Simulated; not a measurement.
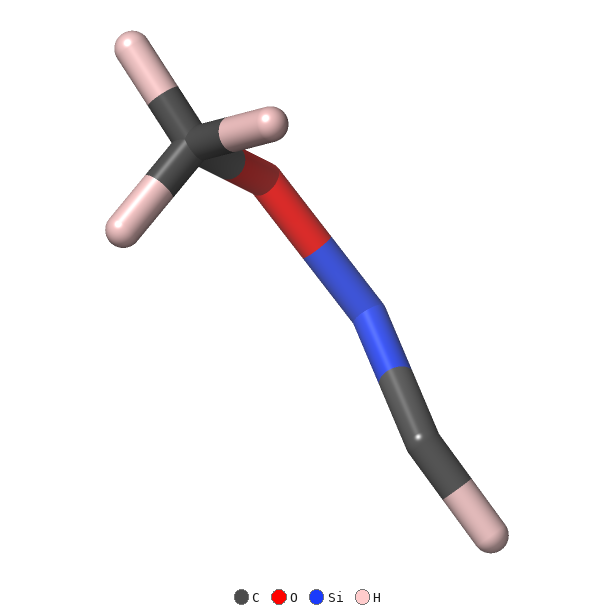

Rendered structure (stick style). Every bond is drawn as one stick, whatever its order.

**Give the formula.**

C₂H₄OSi, 8 atoms: 2 carbon, 4 hydrogen, 1 oxygen and 1 silicon.

**How many sets of symmetry-equivalent atoms are there?**

7: 1 C, 1 C, 1 O, 1 Si, 1 H, 1 H, 2 H.

**What is the point group of this geometry?**

Cs.

**How many bonds of each kind are drawn?**

4 C–H, 1 C–O, 1 C–Si, 1 O–Si. Sticks follow a distance rule.

More results for the same structure follow; atom numbers are the same in all pictures, views and colours differ. The computed structure is the end point of a PBE0-D4/def2-TZVP optimisation. No frequency run is at hand to confirm it as a minimum.

## Charges

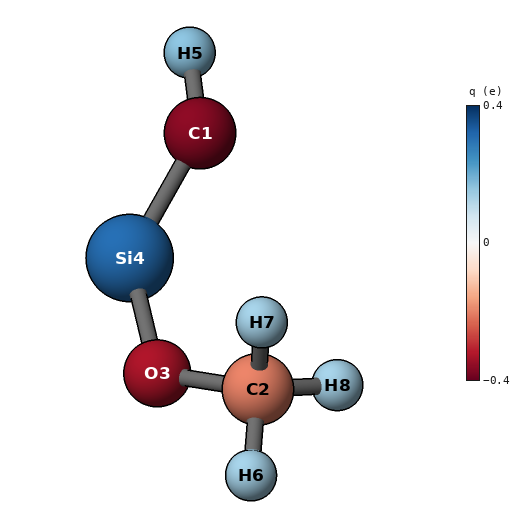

Atoms are coloured by their Mulliken charges. No frequency run is at hand to confirm it as a minimum. Method: RKS PBE0-D4/def2-TZVP.

Give the Mulliken charges atom by atom.

```csv
atom,value (e)
C1,−0.36
C2,−0.20
O3,−0.33
Si4,0.31
H5,0.17
H6,0.14
H7,0.14
H8,0.14
```

## Electronic properties

No frequency run is at hand to confirm it as a minimum. Level of theory: RKS PBE-D4/def2-TZVPP.

**Give the dispersion correction at this level.**

−14.4 kJ/mol.

## Dipole moment

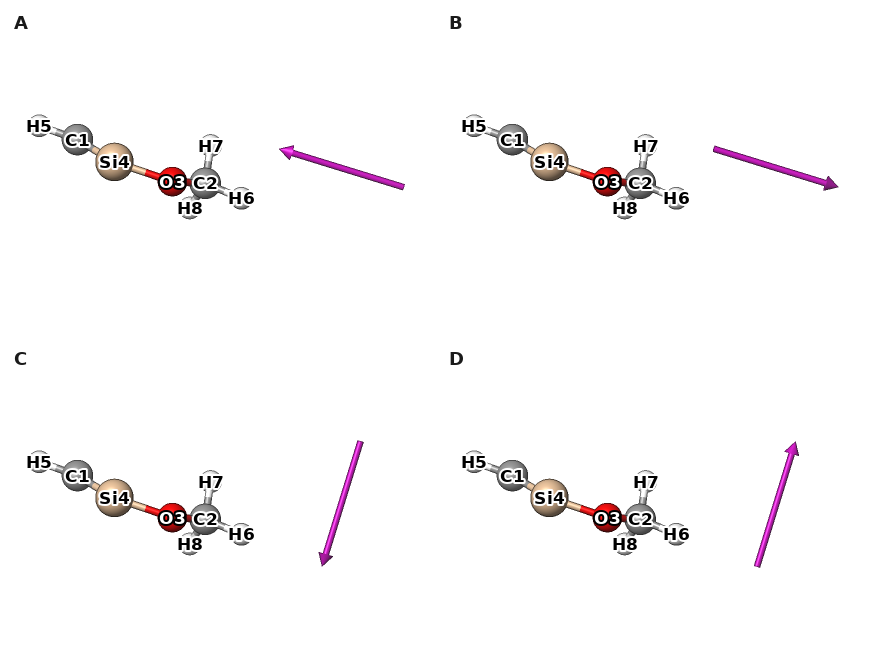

The same molecule four times, each with an arrow. No frequency run is at hand to confirm it as a minimum. Properties computed with RKS PBE0-D4/def2-TZVP.

**Which arrow points along the dipole moment, from the negative to the positive end?**

B. The dipole moment is 1.82 D; it points from the side of H5 to the side of H6 (the outermost atoms at the two ends).

Mulliken values depend strongly on the basis set and can even reverse the polarity of a bond.

Wall times with 8 atoms in the input: PBE-D4/def2-TZVPP, 2.1 s; PBE0-D4/def2-TZVP, 24 s. They ran on 2 threads of Arm Neoverse V2. Launch command: `dft run in.yaml --threads 2 --pin off --events-out ev --progress --plain --max-ram 4352MiB`. Each time covers all that its run computed. The hosts were shared, so the times are rough. The program was a development build.
